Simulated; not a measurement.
# linear Al chain under tension and compression

Does stretching change the magnetism or the channel count of the linear Al chain?

Method: DFT PBE, plane waves, PAW; relaxation of a chain's period, in the first sound run; inputs show where later runs differ.

## (1) Set-up

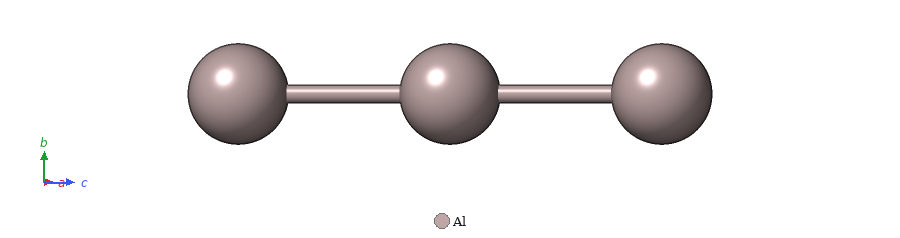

The starting structure, seen from the side, with the c axis across the page (aluminium light grey). 1×1×2 cells are drawn. Some periodic images of atoms are drawn too.

The cell holds 1 atom: 1 Al. Its edges and angles: a = 7.500 Å, b = 7.500 Å, c = 2.251 Å, α = 90.0°, β = 90.0°, γ = 90.0°. Vacuum lies along a and b. The structure's axis is c.

## (2) Relaxation of atoms and period

Band widths follow the bond lengths, so the chain is relaxed first. The atoms and the third cell vector are free; the box across stays fixed as vacuum. Moments are seeded so that a magnetic state can form if it lies lower. A Fermi-Dirac smearing is set since the result may be a metal. The pressure printed is a third of the stress's trace over the whole box, vacuum included; only the stress along the axis is relaxed.

input.yaml reads:

```yaml
crystal:
  lattice:
    - [7.5, 0.0, 0.0]
    - [0.0, 7.5, 0.0]
    - [0.0, 0.0, 2.2506]
  atoms:
    - { symbol: Al, position: [0.5, 0.5, 0.0], spin: 0.5 }
magnetization:
  spin_polarized: true
kpoints:
  mp_grid: { grid: [1, 1, 36] }
scf:
  occupations: { method: fermi_dirac, width: 0.05 }
hamiltonian:
  xc: pbe
relax:
  cell: { fix: [a, b, alpha, beta, gamma] }
  max_steps: 60
```

Launch:

```console
> dft run input.yaml --threads 4 --pin off --max-ram 8192MiB --backend cpu --events-out ev --progress --plain --runs-dir out
```

Numbers of over 12 decimals in the logs are rounded to 6 here.

The log of the run:

```text
Engine: dft, aarch64-unknown-linux-gnu
Pseudopotentials: kind: paw
Pseudopotential: Al, paw, valence charge 3, recommended cutoff 420 eV (normal), Al.paw
Functional definition: PBE
  parameter kappa = 0.804
  parameter beta = 0.066725
  exchange = pbe_x(kappa = kappa, mu = beta*pi^2/3)
  correlation = pbe_c(beta = beta)
Crystal: 1 atoms, lattice volume = 126.596 Å³
Basis set: ecut = 420 eV, 2463 PW (Γ), exchange–correlation on 108×108×32 points (8 copies of the dense FFT grid, shifted against one another)
Bands: 6, of which v1, the nominal top of the filled ones, is band 2 counted from 1 (1 counted from 0)
Symmetry: 16 space group operations
Space group: P4/mmm (ITA 123), of the structure as read, at distance tolerance 5.0e-5 Å
Magnetic group: BNS 123.339 (UNI 999), of the structure as read, at distance tolerance 5.0e-5 Å
k-points: 19 of 36
Non-local potential: Al, projectors of the file, l = 0: 2, l = 1: 2, l = 2: 1
PAW form: soft (Blöchl's): semilocal exchange-correlation on the pseudo side does not see the compensation charge
PAW one-centre angular grid: Al, 110 points (default); XC on 64 Gauss nodes
Initial density: superposition of atomic densities (neutral atoms: chi_scale 0, normalization atom)
Starting moments: Σ|m| = 0.5 μB on 1 of 1 site
Initial wavefunctions: pseudopotential atomic-orbital guess
Functional: x = pbe(κ = 0.804, μ = 0.219515), c = pbe(β = 0.066725)
SCF iter   1: F=—  HF=-535.624706 eV  |F-HF|=—  |Δ(HF+E_count)|=         —  Δρ=1.09e-2 (↑8.44e-3 ↓1.09e-2)  dr2=6.71e-1  dr2_m=7.73e-3  M=0.274 μB ∫|m|=0.274 μB  β_m=0.30  ethr=3.10e-3  ⟨swp⟩=6.4  Hψ=2669  notcnv=0
preconditioner: auto → LDOS  [metal: Δε(μ)=0.097 eV  Ē_g=7.841 eV  σ=0.050 eV  W_gap=0.45  n_scr=8 (ndim 8)  ℏωp=5.5 eV  f_vac=0.381  D(μ)=1.32/eV (n_scr^D=8)]
spin=Collinear: LDOS preconditioning applied to the charge; magnetization (m = ρ↑ − ρ↓) channel mixes plain (no charge-response kernel on spin).
SCF iter   2: F=—  HF=-535.526384 eV  |F-HF|=—  |Δ(HF+E_count)|=   9.83e-2  Δρ=8.03e-3 (↑6.17e-3 ↓8.03e-3)  dr2=3.74e-1  dr2_m=4.78e-3  M=0.243 μB ∫|m|=0.243 μB  β_m=0.30  ethr=3.10e-3  ⟨swp⟩=2.1  Hψ=640  notcnv=0  defer=16
preconditioner: auto → none  [insulator: Δε(μ)=0.147 eV  Ē_g=7.954 eV  σ=0.050 eV  W_gap=0.62  n_scr=8 (ndim 8)  ℏωp=5.7 eV  f_vac=0.414  D(μ)=1.18/eV (n_scr^D=8)  ε∞_Penn≈1.5]
SCF iter   3: F=—  HF=-535.378825 eV  |F-HF|=—  |Δ(HF+E_count)|=   1.48e-1  Δρ=3.21e-3 (↑3.21e-3 ↓2.73e-3)  dr2=1.39e-2  dr2_m=2.96e-3  M=0.213 μB ∫|m|=0.213 μB  β_m=0.30  ethr=3.10e-3  ⟨swp⟩=2.4  Hψ=434  notcnv=0  defer=16
SCF iter   4: F=—  HF=-535.403593 eV  |F-HF|=—  |Δ(HF+E_count)|=   2.48e-2  Δρ=1.80e-3 (↑1.57e-3 ↓1.80e-3)  dr2=4.56e-3  dr2_m=1.72e-3  M=0.195 μB ∫|m|=0.196 μB  β_m=0.30  ethr=4.63e-4  ⟨swp⟩=2.8  Hψ=472  notcnv=0  defer=19
SCF iter   5: F=—  HF=-535.410619 eV  |F-HF|=—  |Δ(HF+E_count)|=   7.03e-3  Δρ=9.94e-4 (↑9.94e-4 ↓9.35e-4)  dr2=2.63e-5  dr2_m=1.08e-3  M=0.178 μB ∫|m|=0.180 μB  β_m=0.30  ethr=1.52e-4  ⟨swp⟩=2.8  Hψ=410  notcnv=0  defer=19
SCF iter   6: F=—  HF=-535.411877 eV  |F-HF|=—  |Δ(HF+E_count)|=   1.26e-3  Δρ=7.82e-4 (↑7.82e-4 ↓7.74e-4)  dr2=2.64e-6  dr2_m=7.02e-4  M=0.164 μB ∫|m|=0.166 μB  β_m=0.30  ethr=8.77e-7  ⟨swp⟩=2.4  Hψ=376  notcnv=0  defer=19
SCF iter   7: F=—  HF=-535.412770 eV  |F-HF|=—  |Δ(HF+E_count)|=   8.93e-4  Δρ=6.45e-4 (↑6.39e-4 ↓6.45e-4)  dr2=3.35e-7  dr2_m=4.79e-4  M=0.151 μB ∫|m|=0.153 μB  β_m=0.30  ethr=8.81e-8  ⟨swp⟩=2.1  Hψ=383  notcnv=0  defer=19
Mixer restart at iter 7: flushing history
spin-set hold released at iteration 7 (site moments contracting): the magnetisation degrees of freedom join the quasi-Newton model from the next iteration; the mixer history was flushed
SCF iter   8: F=—  HF=-535.413443 eV  |F-HF|=—  |Δ(HF+E_count)|=   6.73e-4  Δρ=5.44e-4 (↑5.43e-4 ↓5.44e-4)  dr2=3.16e-8  dr2_m=3.42e-4  M=0.138 μB ∫|m|=0.140 μB  β_m=0.43  ethr=1.12e-8  ⟨swp⟩=2.8  Hψ=317  notcnv=0  defer=19
SCF iter   9: F=—  HF=-535.415368 eV  |F-HF|=—  |Δ(HF+E_count)|=   1.92e-3  Δρ=2.97e-4 (↑2.97e-4 ↓2.96e-4)  dr2=1.81e-8  dr2_m=1.02e-4  M=0.085 μB ∫|m|=0.088 μB  β_m=0.44  ethr=1.05e-9  ⟨swp⟩=4.1  Hψ=482  notcnv=0  defer=19
SCF iter  10: F=—  HF=-535.416627 eV  |F-HF|=—  |Δ(HF+E_count)|=   1.26e-3  Δρ=1.36e-4 (↑1.29e-4 ↓1.36e-4)  dr2=1.77e-6  dr2_m=2.02e-5  M=0.033 μB ∫|m|=0.034 μB  β_m=0.73  ethr=6.02e-10  ⟨swp⟩=5.1  Hψ=471  notcnv=0  defer=19
SCF iter  11: F=—  HF=-535.416830 eV  |F-HF|=—  |Δ(HF+E_count)|=   2.04e-4  Δρ=1.97e-5 (↑1.97e-5 ↓1.51e-5)  dr2=1.67e-7  dr2_m=3.40e-7  M=-0.003 μB ∫|m|=0.003 μB  β_m=0.69  ethr=6.02e-10  ⟨swp⟩=5.2  Hψ=504  notcnv=0  defer=19
SCF iter  12: F=—  HF=-535.416832 eV  |F-HF|=—  |Δ(HF+E_count)|=   2.02e-6  Δρ=3.52e-6 (↑3.52e-6 ↓3.41e-6)  dr2=8.39e-10  dr2_m=1.38e-8  M=0.000 μB ∫|m|=0.000 μB  β_m=0.84  ethr=6.02e-10  ⟨swp⟩=4.9  Hψ=563  notcnv=0
SCF iter  13: F=—  HF=-535.416832 eV  |F-HF|=—  |Δ(HF+E_count)|=   4.97e-8  Δρ=1.21e-6 (↑1.21e-6 ↓1.12e-6)  dr2=2.81e-10  dr2_m=1.56e-9  M=-0.000 μB ∫|m|=0.000 μB  β_m=0.92  ethr=2.80e-11  ⟨swp⟩=4.0  Hψ=506  notcnv=0
SCF iter  14: F=—  HF=-535.416832 eV  |F-HF|=—  |Δ(HF+E_count)|=   1.98e-8  Δρ=7.04e-8 (↑6.98e-8 ↓7.04e-8)  dr2=8.50e-14  dr2_m=5.70e-12  M=-0.000 μB ∫|m|=0.000 μB  β_m=0.96  ethr=9.38e-12  ⟨swp⟩=3.8  Hψ=473  notcnv=0
SCF iter  15: F=-535.416832 eV  HF=-535.416832 eV  |F-HF|=3.41e-13  |Δ(HF+E_count)|=  6.98e-11  Δρ=9.59e-9 (↑9.59e-9 ↓8.72e-9)  dr2=9.71e-15  dr2_m=9.64e-14  M=-0.000 μB ∫|m|=0.000 μB  ethr=1.00e-12  ⟨swp⟩=2.0  Hψ=381  notcnv=0
WARN: the starting moments were not kept: the SCF closed with an absolute magnetisation of 2.1e-6 μB, where they sum to 0.5 μB in size (1 site). That is at most 0.1 of that sum. Measured as dr2_m measures the in/out step, that magnetisation stands 3.4e-13 eV from none, at or under the dr2_threshold of 1.0e-7 eV: it is no larger than a step whose dr2_m would equal this threshold. The system may hold no moment; this SC [...]
SCF 1 converged in 15 iterations: F = -535.416832 eV  dr2 = 9.71e-15
  greatest PAW one-centre occupation: 0.508 electrons in one spin orbital (limit 2), on the Al atom at site 0 (counted from 0), in its partial waves of l = 0
relax step   1: F+E_penalty+E_count = -535.41683240 eV  Δ(F+E_penalty+E_count) = +0.000e0 eV  max|allowed force component| = 0.000e0 eV/Å  Δτ_max = 0.0000 Å  P = +2.042 GPa  Ω = 126.596 Å³  fix = [a, b, alpha, beta, gamma]  reactions: a +0.205, b +0.205 GPa  (15 SCF iters, dr2 threshold 1.00e-7 eV, accepted)
Crystal: 1 atoms, lattice volume = 132.127 Å³
[...]
SCF iter   5: F=-535.565011 eV  HF=-535.565011 eV  |F-HF|=1.84e-7  |Δ(HF+E_count)|=   6.21e-7  Δρ=5.98e-6 (↑5.98e-6 ↓5.79e-6)  dr2=1.58e-9  dr2_m=4.24e-8  M=-0.002 μB ∫|m|=0.002 μB  β_m=0.86  ethr=3.33e-9  ⟨swp⟩=4.2  Hψ=535  notcnv=0
iter 6 did not close the SCF: its close was put off for a magnetic moment that had not settled (scf_convergence_deferred on its scf_iter line)
SCF iter   6: F=-535.565012 eV  HF=-535.565012 eV  |F-HF|=3.59e-8  |Δ(HF+E_count)|=   5.72e-7  Δρ=3.15e-6 (↑2.08e-6 ↓3.15e-6)  dr2=3.35e-9  dr2_m=8.02e-9  M=-0.001 μB ∫|m|=0.001 μB  β_m=0.93  ethr=5.27e-11  ⟨swp⟩=1.2  Hψ=711  notcnv=0
iter 7 did not close the SCF: its close was put off for a magnetic moment that had not settled (scf_convergence_deferred on its scf_iter line)
SCF iter   7: F=-535.565012 eV  HF=-535.565012 eV  |F-HF|=6.39e-9  |Δ(HF+E_count)|=   1.09e-7  Δρ=1.09e-6 (↑1.09e-6 ↓1.05e-6)  dr2=2.29e-11  dr2_m=1.41e-9  M=-0.000 μB ∫|m|=0.000 μB  β_m=0.96  ethr=5.27e-11  ⟨swp⟩=1.0  Hψ=698  notcnv=0
SCF iter   8: F=-535.565012 eV  HF=-535.565012 eV  |F-HF|=1.52e-11  |Δ(HF+E_count)|=   2.32e-8  Δρ=1.23e-7 (↑1.23e-7 ↓8.25e-8)  dr2=5.89e-11  dr2_m=1.91e-12  M=0.000 μB ∫|m|=0.000 μB  ethr=1.00e-12  ⟨swp⟩=1.0  Hψ=762  notcnv=0
the starting moments were not kept: the SCF closed with an absolute magnetisation of 2.8e-6 μB, where they sum to 0.5 μB in size (1 site). That is at most 0.1 of that sum. Measured as dr2_m measures the in/out step, that magnetisation stands 6.0e-13 eV from none, at or under the dr2_threshold of 1.0e-7 eV: it is no larger than a step whose dr2_m would equal this threshold.
SCF 3 converged in 8 iterations: F = -535.565012 eV  dr2 = 5.89e-11
  greatest PAW one-centre occupation: 0.486 electrons in one spin orbital (limit 2), on the Al atom at site 0 (counted from 0), in its partial waves of l = 0
relax step   3: F+E_penalty+E_count = -535.56501172 eV  Δ(F+E_penalty+E_count) = -2.018e-2 eV  max|allowed force component| = 0.000e0 eV/Å  Δτ_max = 0.0000 Å  P = +0.280 GPa  Ω = 134.939 Å³  energy of the carried Pulay correction = -4.887e-4 eV  fix = [a, b, alpha, beta, gamma]  reactions: a +0.201, b +0.201 GPa  (8 SCF iters, dr2 threshold 1.00e-7 eV, accepted)
[...]
relax step   4: F+E_penalty+E_count = -535.56621365 eV  Δ(F+E_penalty+E_count) = -1.202e-3 eV  max|allowed force component| = 0.000e0 eV/Å  Δτ_max = 0.0000 Å  P = +0.136 GPa  Ω = 135.855 Å³  energy of the carried Pulay correction = -5.407e-4 eV  fix = [a, b, alpha, beta, gamma]  reactions: a +0.200, b +0.200 GPa  (8 SCF iters, dr2 threshold 1.00e-7 eV, accepted)
Basis set: ecut = 420 eV, 2633 PW (Γ), exchange–correlation on 108×108×36 points (8 copies of the dense FFT grid, shifted against one another)
Initial wavefunctions: pseudopotential atomic-orbital guess (no wavefunctions were taken with the density)
iter 1 solved again at ethr=1.05e-6 eV; its pass at ethr=3.10e-3 eV (dr2=3.16e-5 eV) is discarded
SCF iter   1: F=—  HF=-535.567335 eV  |F-HF|=—  |Δ(HF+E_count)|=         —  Δρ=2.57e-5 (↑2.57e-5 ↓2.57e-5)  dr2=3.53e-7  dr2_m=9.11e-14  M=0.000 μB ∫|m|=0.000 μB  β_m=0.30  ethr=1.05e-6  ⟨swp⟩=2.7  Hψ=3252  notcnv=0
preconditioner: auto → none  [insulator: Δε(μ)=0.167 eV  Ē_g=7.089 eV  σ=0.050 eV  W_gap=0.68  n_scr=8 (ndim 8)  ℏωp=5.5 eV  f_vac=0.475  D(μ)=1.27/eV (n_scr^D=8)  ε∞_Penn≈1.6]
SCF iter   2: F=—  HF=-535.567338 eV  |F-HF|=—  |Δ(HF+E_count)|=   3.67e-6  Δρ=1.82e-5 (↑1.82e-5 ↓1.82e-5)  dr2=1.68e-7  dr2_m=6.66e-14  M=0.000 μB ∫|m|=0.000 μB  β_m=0.62  ethr=1.18e-8  ⟨swp⟩=2.1  Hψ=284  notcnv=0
SCF iter   3: F=—  HF=-535.567347 eV  |F-HF|=—  |Δ(HF+E_count)|=   9.00e-6  Δρ=9.74e-7 (↑9.73e-7 ↓9.74e-7)  dr2=1.19e-9  dr2_m=2.31e-14  M=0.000 μB ∫|m|=0.000 μB  β_m=0.72  ethr=5.60e-9  ⟨swp⟩=2.0  Hψ=294  notcnv=0
SCF iter   4: F=—  HF=-535.567347 eV  |F-HF|=—  |Δ(HF+E_count)|=   6.99e-9  Δρ=5.60e-8 (↑5.53e-8 ↓5.60e-8)  dr2=2.68e-11  dr2_m=1.42e-14  M=0.000 μB ∫|m|=0.000 μB  β_m=0.71  ethr=3.96e-11  ⟨swp⟩=2.0  Hψ=290  notcnv=0
SCF iter   5: F=—  HF=-535.567347 eV  |F-HF|=—  |Δ(HF+E_count)|=   8.54e-9  Δρ=4.53e-8 (↑4.52e-8 ↓4.53e-8)  dr2=2.73e-11  dr2_m=1.04e-14  M=0.000 μB ∫|m|=0.000 μB  β_m=0.71  ethr=1.00e-12  ⟨swp⟩=8.1  Hψ=946  notcnv=0
SCF iter   6: F=-535.567347 eV  HF=-535.567347 eV  |F-HF|=3.18e-12  |Δ(HF+E_count)|=  1.34e-10  Δρ=2.66e-8 (↑2.57e-8 ↓2.66e-8)  dr2=6.47e-12  dr2_m=6.66e-15  M=0.000 μB ∫|m|=0.000 μB  ethr=1.00e-12  ⟨swp⟩=4.0  Hψ=818  notcnv=0
the starting moments were not kept: the SCF closed with an absolute magnetisation of 1.0e-6 μB, where they sum to 0.5 μB in size (1 site). That is at most 0.1 of that sum. Measured as dr2_m measures the in/out step, that magnetisation stands 7.0e-14 eV from none, at or under the dr2_threshold of 1.0e-11 eV: it is no larger than a step whose dr2_m would equal this threshold.
SCF 5 converged in 6 iterations: F = -535.567347 eV  dr2 = 6.47e-12
relax step   5: F+E_penalty+E_count = -535.56734720 eV  Δ(F+E_penalty+E_count) = -1.134e-3 eV  max|allowed force component| = 0.000e0 eV/Å  Δτ_max = 0.0000 Å  P = +0.147 GPa  Ω = 135.855 Å³  fix = [a, b, alpha, beta, gamma]  reactions: a +0.206, b +0.206 GPa  stress off target by 2.88e-2 GPa on what of the cell is left free  SCF on the basis re-selected at this cell (its energy is not comparable with the rows above)  (6 SCF iters)
basis re-selected at this cell: Δ(F+E_penalty+E_count) = -1.134e-3 eV, ΔP = +0.011 GPa vs the last step (what re-selecting the basis moved, of the pressure what is left beyond the Pulay correction that the steps carried, after the strain that the cell walked since its last selection, with what the two solves' SCF thresholds leave and, on support functions, any second-order correction that the steps lacked; it is no measure of the basis error at this ecutwfc). The dense FFT grid was sized anew with the basis: this SCF ran on 54×54×18 points, the steps before it on 54×54×16, so part of this shift can come from that change (see relax.cell in the input reference). [rest of the remark cut]
SCF converged after 6 iterations
Magnetization: 0.0000 μB (1.5000 up, 1.5000 down)
Absolute magnetization: 0.0000 μB (∫|ρ↑−ρ↓|, with the PAW one-centre terms)
Spin contamination: 0.0000 ħ² per cell (⟨S²⟩ above its minimum at these occupations)
Per-site moments (μB) at R_I (Å): [(1.586197281073068e-7, 0.996267)]
Free energy (F): -535.567347 eV
Harris-Foulkes:  -535.567347 eV  (|F-HF|=3.18e-12)
Internal energy: -535.556339 eV  (E = F + TS)
E sigma→0 (E₀):  -535.561843 eV
Entropy (-TS):   -0.011008 eV (-11.008 meV/atom)
Fermi energy:    -2.517210 eV
--- Per-component energies (eV) ---
  E_band       = -16.705831
  E_kinetic    = 19.220523
  E_local      = -73.565392  (includes V_loc(G=0)·N_el)
  E_nonlocal   = 11.198133
  E_hartree    = 27.592665
  E_xc         = -36.813498
  E_vxc        = -24.965564  (∫ρ·V_xc dr)
  E_paw        = -467.448410  (= ΣΔE_a)
  E_vpaw       = -3.778875  (= ΣTr[D̂ρ^β])
  E_aug_tail   = -0.000002  (compensation charges beyond the density's cutoff)
  E_ewald      = -15.740358
  E_smearing   = -0.011008  (= −TS)
  E_closure    = 0.000000  (closes the sum)
  Σ components = -535.567347   (vs F -535.567347, Δ=0.00e0)
--- Forces (eV/Å), atoms counted from 1 ---
  atom   1  Al     0.00000000    -0.00000000     0.00000000
  max |Σ_I F_I| component: 1.97e-31 eV/Å
--- Stress (GPa, compression-positive) ---
        0.205513       0.000000       0.000000
        0.000000       0.205513       0.000000
        0.000000       0.000000       0.028842
  P = ⅓ Tr σ = 0.1466 GPa (1.466 kbar)
--- Relaxed structure (4 steps of the walk, 4 accepted, 1 SCFs on fresh bases) ---
  F+E_penalty+E_count = -535.56734720 eV   max|allowed force component| = 0.000e0 eV/Å   (the final SCF, on the basis selected at the relaxed cell)
  cell:  # Å, volume = 135.8546 Å³
    - [7.5, 0.0, 0.0]
    - [0.0, 7.5, 0.0]
    - [0.0, 0.0, 2.415193]
  atoms:
    - { symbol: Al, position: [0.5, 0.5, 0.0] }
```

The job ended after 4.3 s (4 threads of Arm Neoverse V1, shared host; peak memory 0.35 GiB).

Step by step:

```csv
step,energy less that of the first step (eV),largest force component (eV/Å),pressure (GPa),volume (Å³)
1,0.0000,0.0000,2.04,126.60
2,-0.1280,0.0000,0.78,132.13
3,-0.1482,0.0000,0.28,134.94
4,-0.1494,0.0000,0.14,135.85
5*,-0.1505,0.0000,0.15,135.85
```

Relaxation steps marked * repeat the geometry before them on a plane-wave basis chosen anew for their cell, so energy and pressure can jump there.

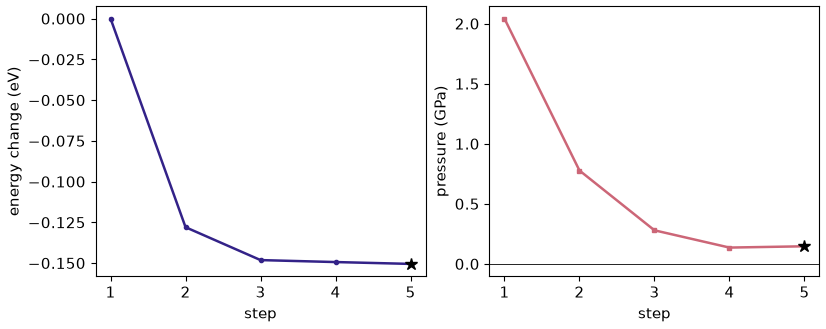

Energy and pressure along the relaxation. Stars mark steps on a basis chosen anew.

```
cell as run  before  after  change
      c (Å)   2.251  2.415  +7.3 %
```

Final coordinates:

```
Al
1.0
     7.50000    0.00000    0.00000
     0.00000    7.50000    0.00000
     0.00000    0.00000    2.41519
Al
1
Direct
  0.50000 0.50000 0.00000
```

This step gave:

* energy at zero smearing: -535.5618 eV
* cell length along the wire: 2.415 Å

The cell's length comes to 2.415 Å with no moment.

[end of part 1 of 3]

[Logs are printed without paths, hosts, clocks, repeated set-up lines and the standing remarks that a program may print on its own settings, such as how far it seeks lower states.]

[Hosts, paths, dates, database ids (printed as entryN), source tags and the programs' standing remarks are cut or masked in the printed files.]
